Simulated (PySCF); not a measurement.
**C$_{3}$H$_{8}$BFSi (SMILES FB[SiH2]C1CC1): density, localisation and related maps**

The calculation's input:

```
{"job": {"kind": "uv", "xc": "PBE0", "basis": "def2-SVPD", "nstates": 8, "ntriplets": 3}, "charge": 0, "multiplicity": 1}
F      1.673698    -0.570545     2.112426
B      1.967465    -0.484155     0.831477
Si     1.149038     0.946812    -0.264799
C     -0.671081     0.540245    -0.598516
C     -1.130114    -0.891004    -0.672856
C     -1.530790    -0.045171     0.488863
H      2.711083    -1.323220     0.461459
H      1.163962     2.274776     0.375122
H      1.780560     1.134454    -1.582974
H     -1.184908     1.217904    -1.270143
H     -0.403280    -1.674424    -0.508850
H     -1.882024    -1.152545    -1.402964
H     -1.084637    -0.251096     1.450924
H     -2.559650     0.277496     0.558664
```

Launched as:

```sh
OMP_NUM_THREADS=1 python probes_run.py task.json out
```

Geometry: GFN2-xTB.

All numbers below come from PySCF, PBE0/def2-SVPD, SCF density, gas phase.

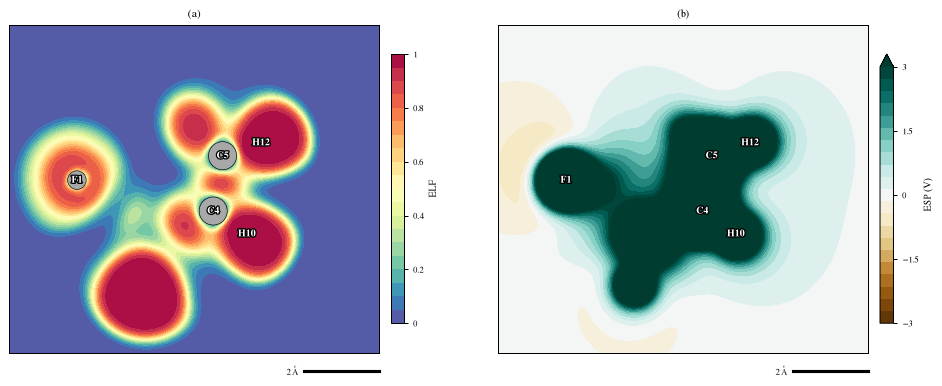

Figure 1. (a) ELF; (b) electrostatic potential on the plane of atoms C4, C5 and H12. Grey discs cover the atomic cores in the ELF map.

Q: What do the fields say about this system?

A: The plane passes through F, C and H nuclei. C–C (1.50 Å): the ELF peaks at about 0.85 between the atoms, as expected for a covalent bond. C–H (1.08 Å): the ELF climbs to about 1 towards the hydrogen, as it does in any bond to H: a covalent bond by its length. The ELF also peaks beside F1, away from the bonds: lone-pair regions. In this plane, outside the dense part of the molecule, the potential is most negative (−0.7 V) near F1.

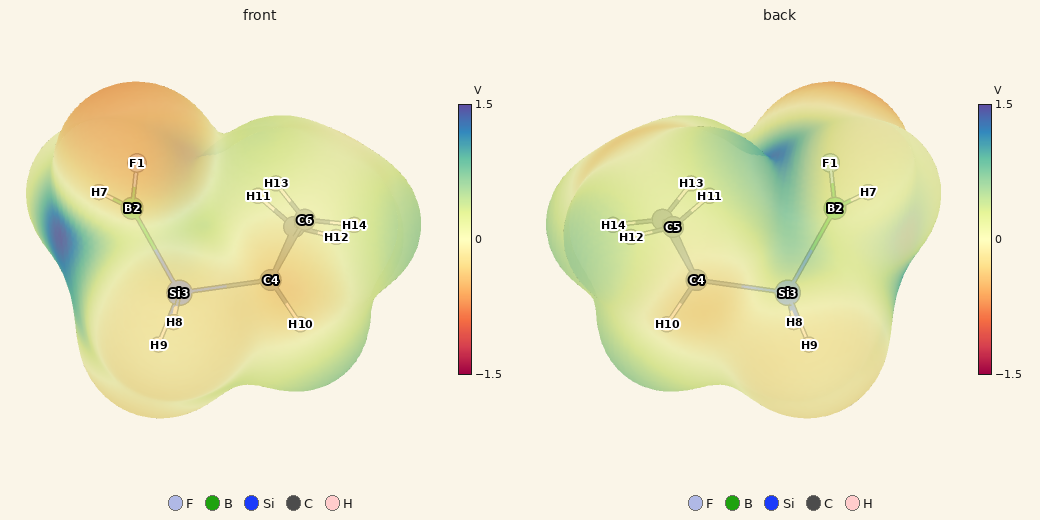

Figure 2. The molecular electrostatic potential painted on the density surface at 0.001 e/bohr³, seen from the front and from behind; the colour scale runs from red (negative) to blue (positive).

Q: Describe the electrostatic potential map.

A: The most negative region (about −0.6 V, or −14 kcal/mol for a unit charge) lies over F1, the most positive (about +1.3 V, or +30 kcal/mol for a unit charge) over B2.

Q: How polar is the molecule by this calculation?

A: Its dipole moment is 0.85 D.

Cost: the TDDFT PBE0/def2-SVPD run behind this (14 atoms in its input) needed 62 s (wall time) on one thread of Intel Xeon at 2.7 GHz, with a peak memory of 0.69 GiB. The host was shared with other jobs, which can slow a run.
